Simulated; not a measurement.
## Molecular dynamics of ZrNH₃OF₂ (part 1 of 3)

ZrNH₃OF₂, computed with RKS B3LYP-D4/def2-SVP.

It belongs to a series of runs on one base structure; here: dynamics from the start. Figures and captions count atoms from 1; the log counts them from 0 in places.

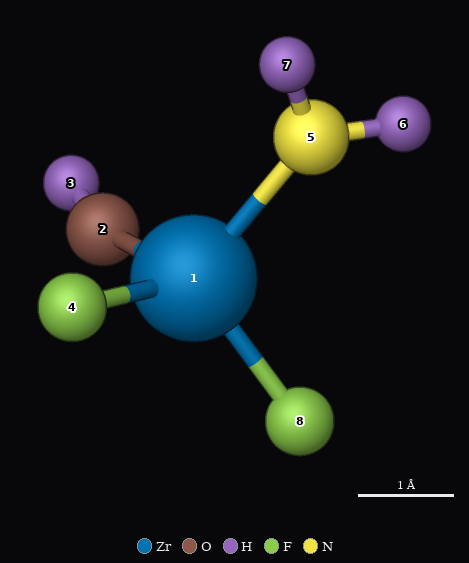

The starting structure (ball-and-stick view, seen at a tilt; atoms are numbered from 1 in the order of the input). Sticks mark near contacts.

## Summary

- outcome: finished
- mean temperature over the second half: 550 K
- trajectory: 166 steps, 83 fs
- ensemble: nvt_langevin
- temperature in the input: 700.0 K
- time step: 0.5 fs
- potential energy (last step): −10301.0298 eV
- mean-field energy (last step): −10300.7980 eV
- largest force (length of the vector) (last step): 2.745 eV/Å
- hardware: 2 threads of Arm Neoverse V1, 24 GiB of memory available, shared host
- wall time: 9 min (CPU time 17 min)
- peak memory: 0.21 GiB

So short a trajectory is not equilibrated. The logged temperature at the start can lie below the typed one, since it is counted over all degrees of freedom.

## The input
```yaml
crystal:
  periodic: [false, false, false]
  atoms:
    - { symbol: Zr, position_ang: [-0.0846, -0.019766, -0.056032] }
    - { symbol: O, position_ang: [-0.281595, -0.189606, 1.853981] }
    - { symbol: H, position_ang: [-0.520002, -0.038542, 2.770781] }
    - { symbol: F, position_ang: [1.787756, 0.149405, -0.457373] }
    - { symbol: "N", position_ang: [-0.993766, 1.66233, -0.754097] }
    - { symbol: H, position_ang: [-1.966863, 1.735974, -1.052122] }
    - { symbol: H, position_ang: [-0.574192, 2.590218, -0.817404] }
    - { symbol: F, position_ang: [-0.964038, -1.511413, -0.890234] }
basis:
  gaussian: { orbitals: def2-SVP }
hamiltonian:
  xc: b3lyp
  dispersion: d4
md:
  timestep: 0.5
  n_steps: 166
  ensemble: nvt_langevin
  temperature: 700.0
  initial_velocities: maxwell_boltzmann
  seed: 496987
  friction: 0.05
```

Launch command:
```bash
dft run input.yaml --threads 2 --pin off --max-ram 3072MiB --backend cpu --events-out ev --progress --plain --runs-dir out
```

## The program's output
```
Engine: dft, aarch64-unknown-linux-gnu
Functional definition: B3LYP
  parameter a0 = 0.2
  parameter ax = 0.72
  parameter ac = 0.81
  exchange = (1 - a0 - ax)*slater_x + ax*b88_x + a0*exact_x
  correlation = (1 - ac)*vwn_rpa_c + ac*lyp_c
1095 factors; integrals over basis functions are off by at most 4.5e-4 eV
mean field evaluation 1: about -10285.1486 eV, gradient 9.4e1 eV
mean field evaluation 2: about -10209.2705 eV, gradient 2.1e2 eV
mean field evaluation 4: about -10300.8897 eV, gradient 8.9e0 eV
mean field evaluation 8: about -10301.0827 eV, gradient 3.7e-1 eV
mean field evaluation 16: about -10301.0829 eV, gradient 6.0e-5 eV
mean field -10301.08293316 eV, -378.5578154688 hartree, gradient 9.4e-6 eV, S^2 0.000000; 0 other end points of the search recorded, 0 dependent functions left out
the calculation of the forces begins
reference -10301.08326183 eV, -378.5578275472 hartree; 24, 24 occupied and 78, 78 virtual orbitals, 1095 factors
md step     0: t =     0.00 fs  T =   612.5 K  F+E_penalty+E_count = -10301.31361951 eV  E_kin = 0.633374 eV  (29 SCF iters)
these checks for a lower state are left out or cut short: starts, cluster_reference, orbital_swaps, neighbouring_geometries, increment
1095 factors; integrals over basis functions are off by at most 4.1e-4 eV
mean field -10301.05419881 eV, -378.5567595011 hartree, gradient 6.2e-6 eV, S^2 0.000000; 0 other end points of the search recorded, 0 dependent functions left out
the calculation of the forces begins
reference -10301.05452737 eV, -378.5567715752 hartree; 24, 24 occupied and 78, 78 virtual orbitals, 1095 factors
md step     1: t =     0.50 fs  T =   576.4 K  F+E_penalty+E_count = -10301.28492925 eV  E_kin = 0.596004 eV  (31 SCF iters, 5 dispersion substeps)
[... from here on the SCF iterations and repeated set-up lines of each step are left out, up to the last step ...]
md step     2: t =     1.00 fs  T =   441.3 K  F+E_penalty+E_count = -10301.20836780 eV  E_kin = 0.456309 eV  (31 SCF iters, 5 dispersion substeps)
md step     3: t =     1.50 fs  T =   371.6 K  F+E_penalty+E_count = -10301.11693735 eV  E_kin = 0.384313 eV  (32 SCF iters, 5 dispersion substeps)
md step     4: t =     2.00 fs  T =   258.0 K  F+E_penalty+E_count = -10301.05344531 eV  E_kin = 0.266826 eV  (32 SCF iters, 5 dispersion substeps)
md step     5: t =     2.50 fs  T =   250.9 K  F+E_penalty+E_count = -10301.04278354 eV  E_kin = 0.259471 eV  (32 SCF iters, 5 dispersion substeps)
md step     6: t =     3.00 fs  T =   267.6 K  F+E_penalty+E_count = -10301.06900596 eV  E_kin = 0.276736 eV  (33 SCF iters, 5 dispersion substeps)
md step     7: t =     3.50 fs  T =   280.8 K  F+E_penalty+E_count = -10301.10907012 eV  E_kin = 0.290414 eV  (33 SCF iters, 5 dispersion substeps)
md step     8: t =     4.00 fs  T =   332.9 K  F+E_penalty+E_count = -10301.14475619 eV  E_kin = 0.344258 eV  (33 SCF iters, 5 dispersion substeps)
md step     9: t =     4.50 fs  T =   421.4 K  F+E_penalty+E_count = -10301.17359963 eV  E_kin = 0.435754 eV  (32 SCF iters, 5 dispersion substeps)
md step    10: t =     5.00 fs  T =   461.5 K  F+E_penalty+E_count = -10301.18941699 eV  E_kin = 0.477218 eV  (32 SCF iters, 5 dispersion substeps)
md step    11: t =     5.50 fs  T =   518.6 K  F+E_penalty+E_count = -10301.18984238 eV  E_kin = 0.536316 eV  (32 SCF iters, 5 dispersion substeps)
md step    12: t =     6.00 fs  T =   482.1 K  F+E_penalty+E_count = -10301.16653834 eV  E_kin = 0.498480 eV  (32 SCF iters, 5 dispersion substeps)
md step    13: t =     6.50 fs  T =   508.4 K  F+E_penalty+E_count = -10301.12875249 eV  E_kin = 0.525770 eV  (33 SCF iters, 5 dispersion substeps)
md step    14: t =     7.00 fs  T =   501.9 K  F+E_penalty+E_count = -10301.09500915 eV  E_kin = 0.518988 eV  (33 SCF iters, 5 dispersion substeps)
md step    15: t =     7.50 fs  T =   520.9 K  F+E_penalty+E_count = -10301.08024167 eV  E_kin = 0.538602 eV  (33 SCF iters, 5 dispersion substeps)
md step    16: t =     8.00 fs  T =   487.7 K  F+E_penalty+E_count = -10301.08670530 eV  E_kin = 0.504297 eV  (33 SCF iters, 5 dispersion substeps)
md step    17: t =     8.50 fs  T =   582.7 K  F+E_penalty+E_count = -10301.11656663 eV  E_kin = 0.602556 eV  (33 SCF iters, 5 dispersion substeps)
md step    18: t =     9.00 fs  T =   583.5 K  F+E_penalty+E_count = -10301.16093588 eV  E_kin = 0.603413 eV  (29 SCF iters, 5 dispersion substeps)
md step    19: t =     9.50 fs  T =   624.0 K  F+E_penalty+E_count = -10301.18542191 eV  E_kin = 0.645317 eV  (32 SCF iters, 5 dispersion substeps)
md step    20: t =    10.00 fs  T =   596.4 K  F+E_penalty+E_count = -10301.15226377 eV  E_kin = 0.616728 eV  (31 SCF iters, 5 dispersion substeps)
md step    21: t =    10.50 fs  T =   444.9 K  F+E_penalty+E_count = -10301.09078579 eV  E_kin = 0.460067 eV  (30 SCF iters, 5 dispersion substeps)
md step    22: t =    11.00 fs  T =   442.3 K  F+E_penalty+E_count = -10301.04954435 eV  E_kin = 0.457418 eV  (32 SCF iters, 5 dispersion substeps)
md step    23: t =    11.50 fs  T =   418.1 K  F+E_penalty+E_count = -10301.05231225 eV  E_kin = 0.432339 eV  (32 SCF iters, 5 dispersion substeps)
md step    24: t =    12.00 fs  T =   439.1 K  F+E_penalty+E_count = -10301.09324522 eV  E_kin = 0.454050 eV  (31 SCF iters, 5 dispersion substeps)
md step    25: t =    12.50 fs  T =   463.0 K  F+E_penalty+E_count = -10301.13668782 eV  E_kin = 0.478771 eV  (32 SCF iters, 5 dispersion substeps)
md step    26: t =    13.00 fs  T =   474.0 K  F+E_penalty+E_count = -10301.15726066 eV  E_kin = 0.490135 eV  (32 SCF iters, 5 dispersion substeps)
md step    27: t =    13.50 fs  T =   500.1 K  F+E_penalty+E_count = -10301.15295125 eV  E_kin = 0.517174 eV  (33 SCF iters, 5 dispersion substeps)
md step    28: t =    14.00 fs  T =   456.1 K  F+E_penalty+E_count = -10301.12822218 eV  E_kin = 0.471649 eV  (33 SCF iters, 5 dispersion substeps)
md step    29: t =    14.50 fs  T =   418.5 K  F+E_penalty+E_count = -10301.09987896 eV  E_kin = 0.432716 eV  (33 SCF iters, 5 dispersion substeps)
md step    30: t =    15.00 fs  T =   474.2 K  F+E_penalty+E_count = -10301.07680644 eV  E_kin = 0.490323 eV  (33 SCF iters, 5 dispersion substeps)
md step    31: t =    15.50 fs  T =   510.7 K  F+E_penalty+E_count = -10301.07201887 eV  E_kin = 0.528097 eV  (33 SCF iters, 5 dispersion substeps)
md step    32: t =    16.00 fs  T =   539.5 K  F+E_penalty+E_count = -10301.09876510 eV  E_kin = 0.557853 eV  (33 SCF iters, 5 dispersion substeps)
md step    33: t =    16.50 fs  T =   500.4 K  F+E_penalty+E_count = -10301.14335123 eV  E_kin = 0.517458 eV  (33 SCF iters, 5 dispersion substeps)
md step    34: t =    17.00 fs  T =   560.1 K  F+E_penalty+E_count = -10301.18790249 eV  E_kin = 0.579215 eV  (33 SCF iters, 5 dispersion substeps)
md step    35: t =    17.50 fs  T =   513.3 K  F+E_penalty+E_count = -10301.20638674 eV  E_kin = 0.530824 eV  (32 SCF iters, 5 dispersion substeps)
md step    36: t =    18.00 fs  T =   510.4 K  F+E_penalty+E_count = -10301.19633430 eV  E_kin = 0.527831 eV  (31 SCF iters, 5 dispersion substeps)
md step    37: t =    18.50 fs  T =   451.8 K  F+E_penalty+E_count = -10301.17149351 eV  E_kin = 0.467171 eV  (28 SCF iters, 5 dispersion substeps)
md step    38: t =    19.00 fs  T =   399.9 K  F+E_penalty+E_count = -10301.14736381 eV  E_kin = 0.413489 eV  (30 SCF iters, 5 dispersion substeps)
md step    39: t =    19.50 fs  T =   439.8 K  F+E_penalty+E_count = -10301.13844034 eV  E_kin = 0.454830 eV  (31 SCF iters, 5 dispersion substeps)
md step    40: t =    20.00 fs  T =   340.3 K  F+E_penalty+E_count = -10301.15196443 eV  E_kin = 0.351930 eV  (30 SCF iters, 5 dispersion substeps)
md step    41: t =    20.50 fs  T =   418.6 K  F+E_penalty+E_count = -10301.18812263 eV  E_kin = 0.432869 eV  (31 SCF iters, 5 dispersion substeps)
md step    42: t =    21.00 fs  T =   379.7 K  F+E_penalty+E_count = -10301.21021746 eV  E_kin = 0.392629 eV  (32 SCF iters, 5 dispersion substeps)
md step    43: t =    21.50 fs  T =   414.1 K  F+E_penalty+E_count = -10301.19595295 eV  E_kin = 0.428239 eV  (32 SCF iters, 5 dispersion substeps)
md step    44: t =    22.00 fs  T =   355.1 K  F+E_penalty+E_count = -10301.15602829 eV  E_kin = 0.367239 eV  (32 SCF iters, 5 dispersion substeps)
md step    45: t =    22.50 fs  T =   344.5 K  F+E_penalty+E_count = -10301.11284473 eV  E_kin = 0.356219 eV  (33 SCF iters, 5 dispersion substeps)
md step    46: t =    23.00 fs  T =   280.7 K  F+E_penalty+E_count = -10301.07352621 eV  E_kin = 0.290229 eV  (33 SCF iters, 5 dispersion substeps)
md step    47: t =    23.50 fs  T =   250.1 K  F+E_penalty+E_count = -10301.03760108 eV  E_kin = 0.258626 eV  (33 SCF iters, 5 dispersion substeps)
md step    48: t =    24.00 fs  T =   258.8 K  F+E_penalty+E_count = -10301.01075399 eV  E_kin = 0.267657 eV  (33 SCF iters, 5 dispersion substeps)
md step    49: t =    24.50 fs  T =   330.8 K  F+E_penalty+E_count = -10301.01180685 eV  E_kin = 0.342082 eV  (33 SCF iters, 5 dispersion substeps)
md step    50: t =    25.00 fs  T =   435.6 K  F+E_penalty+E_count = -10301.03997579 eV  E_kin = 0.450463 eV  (33 SCF iters, 5 dispersion substeps)
md step    51: t =    25.50 fs  T =   536.6 K  F+E_penalty+E_count = -10301.07835810 eV  E_kin = 0.554872 eV  (33 SCF iters, 5 dispersion substeps)
md step    52: t =    26.00 fs  T =   447.7 K  F+E_penalty+E_count = -10301.10345119 eV  E_kin = 0.462935 eV  (31 SCF iters, 5 dispersion substeps)
md step    53: t =    26.50 fs  T =   412.4 K  F+E_penalty+E_count = -10301.10630423 eV  E_kin = 0.426459 eV  (32 SCF iters, 5 dispersion substeps)
md step    54: t =    27.00 fs  T =   538.2 K  F+E_penalty+E_count = -10301.08305764 eV  E_kin = 0.556562 eV  (31 SCF iters, 5 dispersion substeps)
md step    55: t =    27.50 fs  T =   552.4 K  F+E_penalty+E_count = -10301.04008550 eV  E_kin = 0.571179 eV  (30 SCF iters, 5 dispersion substeps)
md step    56: t =    28.00 fs  T =   511.1 K  F+E_penalty+E_count = -10301.01071073 eV  E_kin = 0.528477 eV  (31 SCF iters, 5 dispersion substeps)
md step    57: t =    28.50 fs  T =   475.0 K  F+E_penalty+E_count = -10301.00319220 eV  E_kin = 0.491227 eV  (31 SCF iters, 5 dispersion substeps)
md step    58: t =    29.00 fs  T =   578.8 K  F+E_penalty+E_count = -10301.02105032 eV  E_kin = 0.598559 eV  (30 SCF iters, 5 dispersion substeps)
md step    59: t =    29.50 fs  T =   623.3 K  F+E_penalty+E_count = -10301.04963404 eV  E_kin = 0.644504 eV  (30 SCF iters, 5 dispersion substeps)
md step    60: t =    30.00 fs  T =   593.0 K  F+E_penalty+E_count = -10301.06549691 eV  E_kin = 0.613255 eV  (32 SCF iters, 5 dispersion substeps)
md step    61: t =    30.50 fs  T =   617.0 K  F+E_penalty+E_count = -10301.06298273 eV  E_kin = 0.638035 eV  (31 SCF iters, 5 dispersion substeps)
md step    62: t =    31.00 fs  T =   655.4 K  F+E_penalty+E_count = -10301.03649407 eV  E_kin = 0.677722 eV  (32 SCF iters, 5 dispersion substeps)
md step    63: t =    31.50 fs  T =   683.3 K  F+E_penalty+E_count = -10300.99224936 eV  E_kin = 0.706548 eV  (32 SCF iters, 5 dispersion substeps)
md step    64: t =    32.00 fs  T =   676.9 K  F+E_penalty+E_count = -10300.95282296 eV  E_kin = 0.699979 eV  (32 SCF iters, 5 dispersion substeps)
md step    65: t =    32.50 fs  T =   710.0 K  F+E_penalty+E_count = -10300.93041903 eV  E_kin = 0.734171 eV  (32 SCF iters, 5 dispersion substeps)
md step    66: t =    33.00 fs  T =   734.4 K  F+E_penalty+E_count = -10300.92739996 eV  E_kin = 0.759466 eV  (31 SCF iters, 5 dispersion substeps)
md step    67: t =    33.50 fs  T =   700.7 K  F+E_penalty+E_count = -10300.94039438 eV  E_kin = 0.724628 eV  (32 SCF iters, 5 dispersion substeps)
md step    68: t =    34.00 fs  T =   689.4 K  F+E_penalty+E_count = -10300.95770965 eV  E_kin = 0.712902 eV  (31 SCF iters, 5 dispersion substeps)
md step    69: t =    34.50 fs  T =   738.5 K  F+E_penalty+E_count = -10300.97466921 eV  E_kin = 0.763625 eV  (31 SCF iters, 5 dispersion substeps)
md step    70: t =    35.00 fs  T =   759.3 K  F+E_penalty+E_count = -10300.97745533 eV  E_kin = 0.785192 eV  (30 SCF iters, 5 dispersion substeps)
md step    71: t =    35.50 fs  T =   803.0 K  F+E_penalty+E_count = -10300.94871254 eV  E_kin = 0.830361 eV  (31 SCF iters, 5 dispersion substeps)
md step    72: t =    36.00 fs  T =   854.4 K  F+E_penalty+E_count = -10300.90804537 eV  E_kin = 0.883532 eV  (30 SCF iters, 5 dispersion substeps)
md step    73: t =    36.50 fs  T =   882.1 K  F+E_penalty+E_count = -10300.88683485 eV  E_kin = 0.912184 eV  (29 SCF iters, 5 dispersion substeps)
md step    74: t =    37.00 fs  T =   872.3 K  F+E_penalty+E_count = -10300.89714841 eV  E_kin = 0.902036 eV  (30 SCF iters, 5 dispersion substeps)
md step    75: t =    37.50 fs  T =   879.8 K  F+E_penalty+E_count = -10300.92144444 eV  E_kin = 0.909735 eV  (29 SCF iters, 5 dispersion substeps)
md step    76: t =    38.00 fs  T =   791.1 K  F+E_penalty+E_count = -10300.93780263 eV  E_kin = 0.818047 eV  (32 SCF iters, 5 dispersion substeps)
md step    77: t =    38.50 fs  T =   774.4 K  F+E_penalty+E_count = -10300.92761415 eV  E_kin = 0.800823 eV  (31 SCF iters, 5 dispersion substeps)
md step    78: t =    39.00 fs  T =   736.7 K  F+E_penalty+E_count = -10300.88908996 eV  E_kin = 0.761804 eV  (32 SCF iters, 5 dispersion substeps)
md step    79: t =    39.50 fs  T =   623.6 K  F+E_penalty+E_count = -10300.84103406 eV  E_kin = 0.644889 eV  (32 SCF iters, 5 dispersion substeps)
md step    80: t =    40.00 fs  T =   581.0 K  F+E_penalty+E_count = -10300.79252023 eV  E_kin = 0.600847 eV  (32 SCF iters, 5 dispersion substeps)
md step    81: t =    40.50 fs  T =   469.2 K  F+E_penalty+E_count = -10300.75694402 eV  E_kin = 0.485173 eV  (33 SCF iters, 5 dispersion substeps)
md step    82: t =    41.00 fs  T =   556.6 K  F+E_penalty+E_count = -10300.75577994 eV  E_kin = 0.575616 eV  (33 SCF iters, 5 dispersion substeps)
md step    83: t =    41.50 fs  T =   543.5 K  F+E_penalty+E_count = -10300.77133645 eV  E_kin = 0.562016 eV  (33 SCF iters, 5 dispersion substeps)
md step    84: t =    42.00 fs  T =   514.1 K  F+E_penalty+E_count = -10300.80283731 eV  E_kin = 0.531655 eV  (33 SCF iters, 5 dispersion substeps)
md step    85: t =    42.50 fs  T =   512.6 K  F+E_penalty+E_count = -10300.85611128 eV  E_kin = 0.530049 eV  (33 SCF iters, 5 dispersion substeps)
md step    86: t =    43.00 fs  T =   570.3 K  F+E_penalty+E_count = -10300.90772960 eV  E_kin = 0.589783 eV  (32 SCF iters, 5 dispersion substeps)
md step    87: t =    43.50 fs  T =   583.2 K  F+E_penalty+E_count = -10300.93294290 eV  E_kin = 0.603107 eV  (33 SCF iters, 5 dispersion substeps)
md step    88: t =    44.00 fs  T =   556.0 K  F+E_penalty+E_count = -10300.92532222 eV  E_kin = 0.574912 eV  (33 SCF iters, 5 dispersion substeps)
md step    89: t =    44.50 fs  T =   523.1 K  F+E_penalty+E_count = -10300.89400642 eV  E_kin = 0.540907 eV  (33 SCF iters, 5 dispersion substeps)
md step    90: t =    45.00 fs  T =   578.6 K  F+E_penalty+E_count = -10300.86784284 eV  E_kin = 0.598328 eV  (33 SCF iters, 5 dispersion substeps)
md step    91: t =    45.50 fs  T =   555.7 K  F+E_penalty+E_count = -10300.88365082 eV  E_kin = 0.574597 eV  (33 SCF iters, 5 dispersion substeps)
md step    92: t =    46.00 fs  T =   616.2 K  F+E_penalty+E_count = -10300.94619760 eV  E_kin = 0.637177 eV  (33 SCF iters, 5 dispersion substeps)
md step    93: t =    46.50 fs  T =   662.9 K  F+E_penalty+E_count = -10301.00901179 eV  E_kin = 0.685497 eV  (28 SCF iters, 5 dispersion substeps)
```
